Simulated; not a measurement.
## Ti2NF2 monolayer: vibrational entropy S against temperature, fitted and tested on a withheld row

System: Ti2NF2 monolayer, 1 N, 2 Ti and 2 F in the cell. Cell as run: a = 3.060, b = 3.060, c = 33.200 Å, angles 90.0, 90.0, 120.0°, 5 atoms. From the study “Lattice dynamics of Ti2NF2 monolayer”.

Method: DFT PBE, scalar-relativistic, plane waves, PAW; PAW set soft_1. Settings shared by all rows: cutoff 420 eV, 20×20×1 k-mesh, 4×4×1 q-mesh, Methfessel-Paxton occupations, smearing width 0.2 eV, PAW set soft 1. This run has no spin polarisation, although Ti can carry a moment. Values taken over the cell's volume include its vacuum. The program's warnings: eigensolver not converged and symmetry narrowed by fft grid. The phonon runs are without spin polarisation, although the cell has an odd electron count. In a sheet or slab the interpolated bending branch near Γ is rough, since the rotational sum rule isn't imposed. A phonon run warned that its eigensolver left some bands unconverged in a pass. The starting cell was built on a prototype and not taken from a measurement. These are harmonic frequencies at zero temperature: anharmonic shifts, linewidths and thermal expansion are left out.

Harmonic thermodynamic functions per atom, from the density of states. Interpolated from a 4×4×1 q mesh.

The table, with one value held back:

```
temperature (K)  vibrational entropy S (J/mol-atom/K)
              0                                  0.00
            100                                  3.62
            200                                 11.88
            300                                 19.21
            400                                 25.22
            500                                     ?
            600                                 34.42
            700                                 38.06
            800                                 41.25
            900                                 44.10
           1000                                 46.66
```

Q: Fit the rows given and predict the vibrational entropy S at temperature = 500 K.

**Law.** At high temperature the harmonic entropy is S = 3R [ln(T/θ₀) + 1] + b/T², with kθ₀ the geometric mean of ħω, so S − 3R ln T is a straight line in 1/T² (3R = 24.943 J/(mol K), T in K). Only rows from 300 K up are used. In symbols, S − 3R ln T = c0 + c1 (10⁴/T²), with vibrational entropy S in J/mol-atom/K.

**Fit.** Least squares on 7 rows: the means are 0.0371096 for 10⁴/T² and -124.926 for S − 3R ln T; the sums about the means are Sxx = 0.00829651 and Sxy = 0.212275. So c1 = Sxy/Sxx = 25.5861 and c0 = -124.926 − c1 × 0.0371096 = -125.875.

```csv
temperature (K),10⁴/T²,S − 3R ln T,computed,fit,computed − fit
300,0.11111,-123.0617,19.21,19.240,-0.030
400,0.0625,-124.2275,25.22,25.172,0.048
600,0.027778,-125.1412,34.42,34.397,0.023
700,0.020408,-125.3462,38.06,38.053,0.007
800,0.015625,-125.4869,41.25,41.262,-0.012
900,0.012346,-125.5749,44.10,44.116,-0.016
1000,0.01,-125.6429,46.66,46.684,-0.024
```

The intercept is 3R (1 − ln θ₀), so θ₀ = exp(1 − c0/3R) = 423 K, or 294 cm⁻¹.

**Prediction.** At temperature = 500 K, 10⁴/T² = 0.04, the fit gives S − 3R ln T = -124.8516, so the law predicts 30.162 J/mol-atom/K. The computed value is 30.20 J/mol-atom/K, 0.038 above the prediction (0.1 % of it). The row lies between fitted rows, so this is an interpolation.

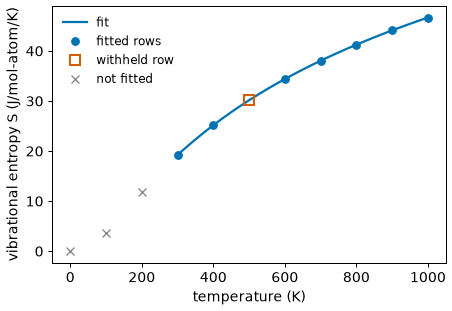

The rows, the fitted law and the withheld row.

Measured cost: 37 min on 4 threads of Arm Neoverse V1, shared host (DFPT phonons, PBE, Ti2NF2, 5 atoms, k-mesh 20×20×1, cutoff 420 eV, q-mesh 4×4×1).

[Logs are printed without paths, hosts, clocks, repeated set-up lines and the standing remarks that a program may print on its own settings, such as how far it seeks lower states.]

[Hosts, paths, dates, database ids (printed as entryN), source tags and the programs' standing remarks are cut or masked in the printed files.]
